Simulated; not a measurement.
# Al + HLi (LiAlH) radical: an exchange reaction of three atoms

Aim: map the energy of Al + HLi (the system Al + HLi), spin multiplicity 2 over two coordinates, and find its wells, ridges and stiffness.

Program: an electronic-structure code. Level of theory: UKS PBE0-D4/def2-SVPD. These are calculated values, not measurements.

**1. The part Al radical alone, at the geometry typed**

File input.yaml:

```yaml
crystal:
  periodic: [false, false, false]
  atoms:
    - { symbol: Al, position_ang: [0.0, 0.0, 0.0] }
magnetization:
  spin_polarized: true
  initial_magnetization: 1
basis:
  gaussian: { orbitals: def2-SVPD }
hamiltonian:
  xc: pbe0
```

The run is started by

```bash
dft run input.yaml --threads 1 --pin off --max-ram 2560MiB --backend cpu --events-out ev --progress --plain --runs-dir out
```

The log of the run:

```text
Warning: RAYON_NUM_THREADS=1 ignored (pool sized by the plan → 1); use --threads N
Engine: dft, x86_64-unknown-linux-gnu
Functional definition: PBE0
  parameter a = 0.25
  parameter kappa = 0.804
  parameter beta = 0.06672455060314922
  exchange = (1 - a)*pbe_x(kappa = kappa, mu = beta*pi^2/3) + a*exact_x
  correlation = pbe_c(beta = beta)
129 factors; integrals over basis functions are off by at most 2.3e-4 eV
mean field evaluation 1: about -6589.6072 eV, gradient 1.5e0 eV
mean field evaluation 2: about -6589.6478 eV, gradient 3.8e-1 eV
mean field evaluation 4: about -6589.6506 eV, gradient 3.4e-2 eV
mean field evaluation 8: about -6589.6507 eV, gradient 4.3e-5 eV
mean field -6589.65065056 eV, -242.1651947823 hartree, gradient 4.3e-5 eV, S^2 0.756178; 0 other end points of the search recorded, 0 dependent functions left out
reference -6589.65066965 eV, -242.1651954839 hartree; 7, 6 occupied and 17, 18 virtual orbitals, 129 factors
Total energy: -6589.65066965 eV, -242.1651954839 hartree
```

Wall time 0.34 s (1 thread of Intel Xeon Platinum 8375C at 2.90GHz (Ice Lake), shared host); peak memory 0.082 GiB.

**2. Reference run: LiH, relaxed**

File input.yaml:

```yaml
crystal:
  periodic: [false, false, false]
  atoms:
    - { symbol: H, position_ang: [0.0, 0.0, 0.0] }
    - { symbol: Li, position_ang: [1.59, 0.0, 0.0] }
basis:
  gaussian: { orbitals: def2-SVPD }
hamiltonian:
  xc: pbe0
  dispersion: d4
output:
  forces: true
relax:
  f_tol: 0.003
  max_steps: 120
```

The run is started by

```bash
dft run input.yaml --threads 1 --pin off --max-ram 2560MiB --backend cpu --events-out ev --progress --plain --runs-dir out
```

The log of the run:

```text
Warning: RAYON_NUM_THREADS=1 ignored (pool sized by the plan → 1); use --threads N
The last accepted step is kept in <dir> (removed where the run ends without a failure and the disk answers)
[... 7 set-up lines as earlier in the session ...]
270 factors; integrals over basis functions are off by at most 5.9e-4 eV
mean field evaluation 1: about -218.0688 eV, gradient 1.2e1 eV
mean field evaluation 2: about -218.6669 eV, gradient 5.8e0 eV
mean field evaluation 4: about -218.9128 eV, gradient 4.0e-2 eV
mean field evaluation 8: about -218.9127 eV, gradient 2.4e-4 eV
mean field -218.91269188 eV, -8.0448930424 hartree, gradient 3.1e-5 eV, S^2 0.000000; 0 other end points of the search recorded, 0 dependent functions left out
the calculation of the forces begins
reference -218.91272730 eV, -8.0448943440 hartree; 2, 2 occupied and 18, 18 virtual orbitals, 270 factors
relax step   1: F+E_penalty+E_count = -218.92204864 eV  Δ(F+E_penalty+E_count) = +0.000e0 eV  max|allowed force component| = 5.677e-2 eV/Å  Δτ_max = 0.0000 Å  (18 SCF iters, accepted)
these checks for a lower state are left out or cut short: starts, cluster_reference, orbital_swaps, neighbouring_geometries, increment
270 factors; integrals over basis functions are off by at most 5.9e-4 eV
mean field evaluation 16: about -218.9130 eV, gradient 2.7e-5 eV
mean field -218.91295110 eV, -8.0449025684 hartree, gradient 2.7e-5 eV, S^2 0.000000; 0 other end points of the search recorded, 0 dependent functions left out
the calculation of the forces begins
reference -218.91298660 eV, -8.0449038729 hartree; 2, 2 occupied and 18, 18 virtual orbitals, 270 factors
relax step   2: F+E_penalty+E_count = -218.92228745 eV  Δ(F+E_penalty+E_count) = -2.388e-4 eV  max|allowed force component| = 3.219e-3 eV/Å  Δτ_max = 0.0040 Å  (15 SCF iters, accepted)
these checks for a lower state are left out or cut short: starts, cluster_reference, orbital_swaps, neighbouring_geometries, increment
270 factors; integrals over basis functions are off by at most 5.9e-4 eV
mean field -218.91295308 eV, -8.0449026411 hartree, gradient 2.1e-5 eV, S^2 0.000000; 0 other end points of the search recorded, 0 dependent functions left out
the calculation of the forces begins
reference -218.91298858 eV, -8.0449039458 hartree; 2, 2 occupied and 18, 18 virtual orbitals, 270 factors
relax step   3: F+E_penalty+E_count = -218.92228823 eV  Δ(F+E_penalty+E_count) = -7.847e-7 eV  max|allowed force component| = 9.621e-6 eV/Å  Δτ_max = 0.0002 Å  (13 SCF iters, accepted)
270 factors; integrals over basis functions are off by at most 5.9e-4 eV
mean field evaluation 32: about -218.9130 eV, gradient 3.6e-5 eV
mean field -218.91295308 eV, -8.0449026411 hartree, gradient 2.1e-5 eV, S^2 0.000000; 1 other end points of the search recorded, 0 dependent functions left out
the calculation of the forces begins
reference -218.91298858 eV, -8.0449039458 hartree; 2, 2 occupied and 18, 18 virtual orbitals, 270 factors
Total energy: -218.92232373 eV, -8.0452470064 hartree
Atom 0 at    -0.004243    -0.000000    -0.000000 Å, force     0.000010     0.000000     0.000000 eV/Å
Atom 1 at     1.594243     0.000000     0.000000 Å, force    -0.000010    -0.000000    -0.000000 eV/Å
Dipole moment:     1.202924    -0.000000     0.000000 e Å
```

Run time: 1.4 s. Hardware: 1 thread of Intel Xeon Platinum 8375C at 2.90GHz (Ice Lake), shared host; peak memory 0.092 GiB.

Relaxation path:

```csv
step,energy from step 1 (eV),largest force component (eV/Å)
1,0.0000,0.0568
2,-0.0002,0.0032
3,-0.0002,0.0000
```

The bond:

```csv
bond,before (Å),after (Å),change (Å)
H1–Li2,1.590,1.598,+0.008
```

**3. Setting up the map**

- distance Al1–H2: 15 values from 1.216 to 2.816 Å
- distance H2–Li3: 15 values from 1.272 to 2.872 Å

Nothing else is relaxed (the angle Al1–H2–Li3 is fixed at 180 degrees). Energies count from Al far from the relaxed HLi (each part in its own basis). Points are written as (first, second).

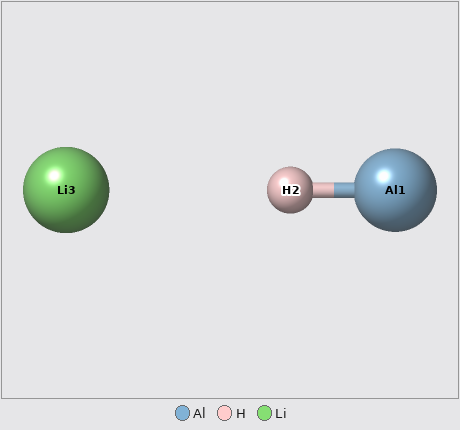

The geometry at (1.343 Å, 2.872 Å).

Below, 3 of the grid's runs; all are launched alike.

**4. Grid point (1.748 Å, 1.692 Å)**

File input.yaml:

```yaml
crystal:
  periodic: [false, false, false]
  atoms:
    - { symbol: Al, position_ang: [-1.748, 0.0, 0.0] }
    - { symbol: H, position_ang: [0.0, 0.0, 0.0] }
    - { symbol: Li, position_ang: [1.692, 0.0, 0.0] }
magnetization:
  spin_polarized: true
  initial_magnetization: 1
basis:
  gaussian: { orbitals: def2-SVPD }
hamiltonian:
  xc: pbe0
  dispersion: d4
output:
  forces: true
```

The run is started by

```bash
dft run input.yaml --threads 1 --pin off --max-ram 2560MiB --backend cpu --events-out ev --progress --plain --runs-dir out
```

The log of the run:

```text
Warning: RAYON_NUM_THREADS=1 ignored (pool sized by the plan → 1); use --threads N
[... 7 set-up lines as earlier in the session ...]
458 factors; integrals over basis functions are off by at most 1.1e-3 eV
mean field evaluation 1: about -6808.8963 eV, gradient 7.9e0 eV
mean field evaluation 2: about -6809.4235 eV, gradient 4.0e0 eV
mean field evaluation 4: about -6809.6111 eV, gradient 3.6e-1 eV
mean field evaluation 8: about -6809.6207 eV, gradient 5.3e-2 eV
mean field evaluation 16: about -6809.6209 eV, gradient 3.7e-5 eV
mean field evaluation 32: about -6808.8963 eV, gradient 7.9e0 eV
mean field evaluation 64: about -6809.4798 eV, gradient 6.7e-1 eV
mean field -6809.69525428 eV, -250.2516848177 hartree, gradient 1.8e-5 eV, S^2 0.755106; 10 other end points of the search recorded, 0 dependent functions left out
the calculation of the forces begins
reference -6809.69528759 eV, -250.2516860418 hartree; 9, 8 occupied and 35, 36 virtual orbitals, 458 factors
WARN: the results are in doubt because the forces break the atoms' symmetry
Total energy: -6809.73482622 eV, -250.2531390596 hartree
Atom 0 at    -1.748000     0.000000     0.000000 Å, force    -0.070934    -0.000000    -0.160552 eV/Å
Atom 1 at     0.000000     0.000000     0.000000 Å, force     0.206513     0.000000     0.326417 eV/Å
Atom 2 at     1.692000     0.000000     0.000000 Å, force    -0.135579    -0.000000    -0.165865 eV/Å
Dipole moment:     0.688158    -0.000000     0.429145 e Å
In doubt: the forces break the atoms' symmetry
```

Wall time 9 s (1 thread of Intel Xeon Platinum 8375C at 2.90GHz (Ice Lake), shared host); peak memory 0.11 GiB.

On the map this point reads −1.16 eV.

**5. Grid point (1.343 Å, 2.872 Å)**

File input.yaml:

```yaml
crystal:
  periodic: [false, false, false]
  atoms:
    - { symbol: Al, position_ang: [-1.343, 0.0, 0.0] }
    - { symbol: H, position_ang: [0.0, 0.0, 0.0] }
    - { symbol: Li, position_ang: [2.872, 0.0, 0.0] }
magnetization:
  spin_polarized: true
  initial_magnetization: 1
basis:
  gaussian: { orbitals: def2-SVPD }
hamiltonian:
  xc: pbe0
  dispersion: d4
output:
  forces: true
```

The run is started by

```bash
dft run input.yaml --threads 1 --pin off --max-ram 2560MiB --backend cpu --events-out ev --progress --plain --runs-dir out
```

The log of the run:

```text
Warning: RAYON_NUM_THREADS=1 ignored (pool sized by the plan → 1); use --threads N
[... 7 set-up lines as earlier in the session ...]
458 factors; integrals over basis functions are off by at most 1.3e-3 eV
mean field evaluation 1: about -6805.7997 eV, gradient 9.2e0 eV
mean field evaluation 2: about -6797.6838 eV, gradient 1.9e1 eV
mean field evaluation 4: about -6807.5161 eV, gradient 6.4e0 eV
mean field evaluation 8: about -6808.4707 eV, gradient 5.0e-2 eV
mean field evaluation 16: about -6808.4761 eV, gradient 1.4e-4 eV
mean field evaluation 32: about -6807.4599 eV, gradient 4.2e-3 eV
mean field evaluation 64: about -6808.4557 eV, gradient 2.9e-1 eV
mean field -6808.47612204 eV, -250.2068825340 hartree, gradient 9.2e-6 eV, S^2 0.750069; 6 other end points of the search recorded, 0 dependent functions left out
the calculation of the forces begins
reference -6808.47615672 eV, -250.2068838086 hartree; 9, 8 occupied and 35, 36 virtual orbitals, 458 factors
Total energy: -6808.56725640 eV, -250.2102316599 hartree
Atom 0 at    -1.343000     0.000000     0.000000 Å, force    -6.463367     0.000000     0.000000 eV/Å
Atom 1 at     0.000000     0.000000     0.000000 Å, force     6.555601    -0.000000    -0.000000 eV/Å
Atom 2 at     2.872000     0.000000     0.000000 Å, force    -0.092234     0.000000     0.000000 eV/Å
Dipole moment:    -0.189332    -0.000000    -0.000000 e Å
```

Wall time 6.1 s (1 thread of Intel Xeon Platinum 8375C at 2.90GHz (Ice Lake), shared host); peak memory 0.12 GiB.

That is 0.006 eV from the zero.

**6. The run at (1.636 Å, 2.441 Å)**

File input.yaml:

```yaml
crystal:
  periodic: [false, false, false]
  atoms:
    - { symbol: Al, position_ang: [-1.636, 0.0, 0.0] }
    - { symbol: H, position_ang: [0.0, 0.0, 0.0] }
    - { symbol: Li, position_ang: [2.441, 0.0, 0.0] }
magnetization:
  spin_polarized: true
  initial_magnetization: 1
basis:
  gaussian: { orbitals: def2-SVPD }
hamiltonian:
  xc: pbe0
  dispersion: d4
output:
  forces: true
```

The run is started by

```bash
dft run input.yaml --threads 1 --pin off --max-ram 2560MiB --backend cpu --events-out ev --progress --plain --runs-dir out
```

The log of the run:

```text
Warning: RAYON_NUM_THREADS=1 ignored (pool sized by the plan → 1); use --threads N
[... 7 set-up lines as earlier in the session ...]
458 factors; integrals over basis functions are off by at most 1.1e-3 eV
mean field evaluation 1: about -6807.7022 eV, gradient 7.8e0 eV
mean field evaluation 2: about -6805.3018 eV, gradient 1.4e1 eV
mean field evaluation 4: about -6808.7107 eV, gradient 5.7e0 eV
mean field evaluation 8: about -6809.3805 eV, gradient 5.1e-1 eV
mean field evaluation 16: about -6809.3914 eV, gradient 1.9e-4 eV
mean field evaluation 32: about -6809.3809 eV, gradient 5.2e-1 eV
mean field evaluation 64: about -6807.7022 eV, gradient 7.8e0 eV
mean field evaluation 96: about -6808.1923 eV, gradient 7.3e-1 eV
mean field evaluation 128: about -6808.8487 eV, gradient 6.8e-1 eV
mean field -6809.39136962 eV, -250.2405172623 hartree, gradient 1.4e-9 eV, S^2 0.750191; 9 other end points of the search recorded, 0 dependent functions left out
the calculation of the forces begins
reference -6809.39140317 eV, -250.2405184952 hartree; 9, 8 occupied and 35, 36 virtual orbitals, 458 factors
WARN: the results are in doubt because the forces break the atoms' symmetry
Total energy: -6809.49169340 eV, -250.2442040934 hartree
Atom 0 at    -1.636000     0.000000     0.000000 Å, force    -0.562193    -0.013904     0.001242 eV/Å
Atom 1 at     0.000000     0.000000     0.000000 Å, force     0.740476     0.023223    -0.002074 eV/Å
Atom 2 at     2.441000     0.000000     0.000000 Å, force    -0.178283    -0.009319     0.000832 eV/Å
Dipole moment:    -0.673748     0.021498    -0.001920 e Å
In doubt: the forces break the atoms' symmetry
```

It took 23 s on 1 thread of Intel Xeon Platinum 8375C at 2.90GHz (Ice Lake), shared host; peak memory 0.12 GiB.

On the map this point reads −0.92 eV.

(Continued in part 2 of 2.)
